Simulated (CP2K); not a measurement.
# C2H4BBrF− (SMILES F/C=C/[BH2-]Br) at AM1

What is the energy difference between two shapes of C2H4BBrF− at AM1? 

Program for the calculation: CP2K 2026.2.

3 further runs of the same task are left out: 3 set aside as unsound or not needed.

### 1 Starting point

C2H4BBrF−: 9 atoms, total charge -1, spin state singlet. SMILES: `F/C=C/[BH2-]Br`. The coordinates come from a GFN2-xTB relaxation. This is one conformer, not always the lowest.

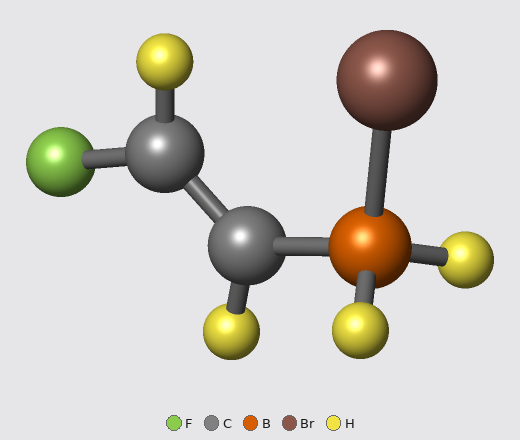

Viewed from a chosen angle; fluorine green, carbon grey, boron orange, bromine brown, hydrogen yellow.

### 2 Energy and forces at AM1

job.inp

```
&GLOBAL
 PROJECT job
 RUN_TYPE ENERGY_FORCE
 PRINT_LEVEL MEDIUM
&END GLOBAL

&FORCE_EVAL
 METHOD QUICKSTEP
 &DFT
  CHARGE -1
  &QS
   METHOD AM1
   EPS_DEFAULT 1.0E-10
   &SE
    &COULOMB
     CUTOFF [angstrom] 50
     RC_RANGE [angstrom] 0
    &END COULOMB
    &EXCHANGE
     CUTOFF [angstrom] 50
     RC_RANGE [angstrom] 0
    &END EXCHANGE
   &END SE
  &END QS
  &POISSON
   PERIODIC NONE
   POISSON_SOLVER ANALYTIC
  &END POISSON
  &SCF
   SCF_GUESS ATOMIC
   EPS_SCF 1.0E-07
   MAX_SCF 150
   ADDED_MOS 4
   &DIAGONALIZATION
    ALGORITHM STANDARD
   &END DIAGONALIZATION
   &MIXING
    METHOD DIRECT_P_MIXING
    ALPHA 0.4
   &END MIXING
  &END SCF
  &PRINT
   &MOMENTS
    PERIODIC F
    REFERENCE COM
    MAX_MOMENT 1
   &END MOMENTS
   &MO ON
    ENERGIES T
    OCCUPATION_NUMBERS T
    NDIGITS 6
    &EACH
     QS_SCF 0
    &END EACH
    ADD_LAST NUMERIC
   &END MO
   &HIRSHFELD OFF
   &END HIRSHFELD
  &END PRINT
 &END DFT
 &SUBSYS
  &CELL
   ABC 16.4 15.5 14.8
   PERIODIC NONE
  &END CELL
  &COORD
   UNIT bohr
   F     -3.9208038     2.5254678     1.9436778
   C     -1.5200579     1.7376032     1.2265456
   C     -1.1220249    -0.3216692    -0.0970752
   B      1.5402969    -1.4291621    -1.0295228
   Br     4.4171781     0.8530413     0.0791606
   H     -0.1295596     3.0604682     1.9200751
   H     -2.7753463    -1.4238330    -0.6255371
   H      1.9067904    -3.4856376    -0.1056168
   H      1.6035460    -1.5162596    -3.3117072
  &END COORD
  &TOPOLOGY
   &CENTER_COORDINATES
   &END CENTER_COORDINATES
  &END TOPOLOGY
 &END SUBSYS
 &PRINT
  &FORCES ON
  &END FORCES
 &END PRINT
&END FORCE_EVAL
```

Command:

```console
OMP_NUM_THREADS=1 cp2k.psmp -i job.inp -o job.out
```

What it wrote:

```text
CP2K| version string:                                       CP2K version 2026.2
[...]
 GLOBAL| Method name                                                        CP2K
[...]
 GLOBAL| Run type                                                   ENERGY_FORCE
[...]
                             - Atoms:                                          9
[...]
                             - Spherical basis functions:                     24
[...]
 Number of electrons:                                                         30
[...]
     1 P_Mix/Diag. 0.40E+00    0.0     0.70286605       -39.0399247772 -3.90E+01
[...]
    23 DIIS/Diag.  0.39E-07    0.0     0.00000003       -44.8777059445 -7.11E-15
  *** SCF run converged in    23 steps ***
  Core-core repulsion energy [eV]:                           1859.58079774605312
  Core Hamiltonian energy [eV]:                             -2015.03598907648666
  Two-electron integral energy [eV]:                        -2131.45858345620263
  Electronic energy [eV]:                                   -3080.76528080458820
  Total energy [eV]:                                        -1221.18448305853508
  Atomic reference energy [eV]:                              1217.26097329169488
  Heat of formation [kcal/mol]:                               -90.47829181571804
[...]
 SE_DIPOLE| Moment [Debye]         -0.65530189      -1.99183435      -1.16465601
 SE_DIPOLE| Derivative [a.u.]       0.00000000       0.00000000       0.00000000
 ENERGY| Total FORCE_EVAL ( QS ) energy [hartree]            -44.877705944539962
 FORCES| Atomic forces [hartree/bohr]
 FORCES|   Atom     x               y               z               |f|
 FORCES|      1  1.58728099E-02 -7.07027617E-03 -5.90285494E-03   1.83515284E-02
 FORCES|      2 -3.38415834E-02  3.49000510E-02  2.48472476E-02   5.45953481E-02
 FORCES|      3  3.54014586E-02 -3.73500585E-02 -2.60879335E-02   5.76963640E-02
 FORCES|      4 -1.40399464E-02  2.15865813E-02  1.37409709E-02   2.91875807E-02
 FORCES|      5 -1.30511857E-02 -1.41130913E-02 -7.06897625E-03   2.04812895E-02
 FORCES|      6  1.31809736E-02  7.72190512E-03  3.57806085E-03   1.56897547E-02
 FORCES|      7 -1.65635173E-03 -1.08979712E-02 -6.75664410E-03   1.29290958E-02
 FORCES|      8 -8.17597577E-04  2.82578093E-03  1.66108394E-03   3.37826931E-03
 FORCES|      9 -1.04857720E-03  2.39707890E-03  1.98904556E-03   3.28660975E-03
 FORCES| Sum    -3.05311332E-16  4.16333634E-16 -3.60822483E-16
 FORCES| Total atomic force                                       6.29874248E-16
[...]
```

Wall time 0.42 s (1 thread of Arm Neoverse N1, shared host); peak memory 0.14 GiB.

### 3 The distorted shape, same level

job.inp

```
&GLOBAL
   PROJECT_NAME job
   RUN_TYPE ENERGY_FORCE
   PRINT_LEVEL MEDIUM
&END GLOBAL

&FORCE_EVAL
   METHOD QS
   &DFT
      CHARGE -1
      MULTIPLICITY 1
      &QS
         METHOD AM1
         EPS_DEFAULT 1.0E-10
         &SE
            &COULOMB
               CUTOFF [angstrom] 50
               RC_RANGE [angstrom] 0
            &END COULOMB
            &EXCHANGE
               CUTOFF [angstrom] 50
               RC_RANGE [angstrom] 0
            &END EXCHANGE
         &END SE
      &END QS
      &POISSON
         PERIODIC NONE
         POISSON_SOLVER ANALYTIC
      &END POISSON
      &SCF
         SCF_GUESS ATOMIC
         EPS_SCF 1.0E-07
         MAX_SCF 150
         ADDED_MOS 4
         &DIAGONALIZATION
            ALGORITHM STANDARD
         &END DIAGONALIZATION
         &MIXING
            METHOD DIRECT_P_MIXING
            ALPHA 0.4
         &END MIXING
      &END SCF
      &PRINT
         &MOMENTS
            PERIODIC F
            REFERENCE COM
            MAX_MOMENT 1
         &END MOMENTS
         &MO ON
            ENERGIES T
            OCCUPATION_NUMBERS T
            NDIGITS 6
            &EACH
               QS_SCF 0
            &END EACH
            ADD_LAST NUMERIC
         &END MO
         &HIRSHFELD OFF
         &END HIRSHFELD
      &END PRINT
   &END DFT
   &SUBSYS
      &CELL
         ABC [angstrom] 16.3 15.7 15
         PERIODIC NONE
      &END CELL
      &COORD
         UNIT bohr
         F     -3.6469976     2.1825921     2.0142836
         C     -1.4674630     1.8786297     1.2924536
         C     -1.1835997    -0.3334951    -0.0417535
         B      1.5053691    -1.3772211    -0.9733734
         Br     4.4749962     0.6021480    -0.0948057
         H     -0.1086196     3.3276357     1.9406486
         H     -2.7286889    -1.5781802    -0.3631014
         H      2.1066062    -3.6207530    -0.2076809
         H      1.6477278    -1.4407329    -3.5750878
      &END COORD
      &TOPOLOGY
         &CENTER_COORDINATES
         &END CENTER_COORDINATES
      &END TOPOLOGY
   &END SUBSYS
   &PRINT
      &FORCES ON
      &END FORCES
   &END PRINT
&END FORCE_EVAL
```

Command:

```console
OMP_NUM_THREADS=1 cp2k.psmp -i job.inp -o job.out
```

What it wrote:

```text
CP2K| version string:                                       CP2K version 2026.2
[...]
 GLOBAL| Method name                                                        CP2K
[...]
 GLOBAL| Run type                                                   ENERGY_FORCE
[...]
                             - Atoms:                                          9
[...]
                             - Spherical basis functions:                     24
[...]
 Number of electrons:                                                         30
[...]
     1 P_Mix/Diag. 0.40E+00    0.0     0.70418184       -38.9200774073 -3.89E+01
[...]
    17 DIIS/Diag.  0.52E-07    0.0     0.00000008       -44.8200276922 -1.08E-12
  *** SCF run converged in    17 steps ***
  Core-core repulsion energy [eV]:                           1894.38783958025806
  Core Hamiltonian energy [eV]:                             -2010.44182853607231
  Two-electron integral energy [eV]:                        -2207.12197807768143
  Electronic energy [eV]:                                   -3114.00281757491302
  Total energy [eV]:                                        -1219.61497799465496
  Atomic reference energy [eV]:                              1217.26097329169488
  Heat of formation [kcal/mol]:                               -54.28464235008706
[...]
 SE_DIPOLE| Moment [Debye]         -0.18506027      -2.79444296      -2.11221864
 SE_DIPOLE| Derivative [a.u.]       0.00000000       0.00000000       0.00000000
 ENERGY| Total FORCE_EVAL ( QS ) energy [hartree]            -44.820027692226418
 FORCES| Atomic forces [hartree/bohr]
 FORCES|   Atom     x               y               z               |f|
 FORCES|      1 -2.10549398E-01  6.43015052E-02  8.51660760E-02   2.36048710E-01
 FORCES|      2  1.56900243E-01 -6.86044215E-02 -7.28352400E-02   1.86089293E-01
 FORCES|      3  1.02744057E-01  6.04276969E-03 -6.08931063E-03   1.03101581E-01
 FORCES|      4 -1.31723554E-02 -3.77331005E-02 -5.95069908E-02   7.16824928E-02
 FORCES|      5  5.55824276E-03  8.77534066E-03  5.32014075E-03   1.16706711E-02
 FORCES|      6  7.88279305E-03 -6.77450995E-03 -8.88726557E-03   1.36753757E-02
 FORCES|      7 -1.49670778E-02 -1.19248568E-02 -6.44723249E-03   2.01936236E-02
 FORCES|      8 -2.23695772E-02  4.40098850E-02 -1.19487593E-02   5.07941022E-02
 FORCES|      9 -1.20269266E-02  1.90738815E-03  7.52285821E-02   7.62077729E-02
 FORCES| Sum     2.77555756E-16 -4.44089210E-16 -6.66133815E-16
 FORCES| Total atomic force                                       8.47340949E-16
[...]
```

It took 0.42 s on 1 thread of Arm Neoverse N1, shared host; peak memory 0.14 GiB.

### 4 Summary of results

At AM1:

| quantity | value |
| --- | --- |
| first shape: total energy | -44.87771 Eh |
| first shape: HOMO energy | -4.36 eV |
| first shape: LUMO energy | 5.94 eV |
| first shape: HOMO–LUMO gap | 10.30 eV |
| first shape: heat of formation at this unrelaxed shape | -90.5 kcal/mol |
| first shape: largest force on an atom | 2.967 eV/Å |
| distorted shape: total energy | -44.82003 Eh |
| distorted shape: HOMO energy | -3.66 eV |
| distorted shape: LUMO energy | 5.68 eV |
| distorted shape: HOMO–LUMO gap | 9.34 eV |
| distorted shape: heat of formation at this unrelaxed shape | -54.3 kcal/mol |
| distorted shape: largest force on an atom | 12.138 eV/Å |
| energy change with the atoms displaced | 1.570 eV |

In words: With the atoms displaced the energy rises by 1.57 eV (36 kcal/mol). The first shape isn't relaxed at this level, so the change isn't measured from a minimum. The largest force (first shape) is 2.97 eV/Å: the shape isn't a stationary point for this species at this level.
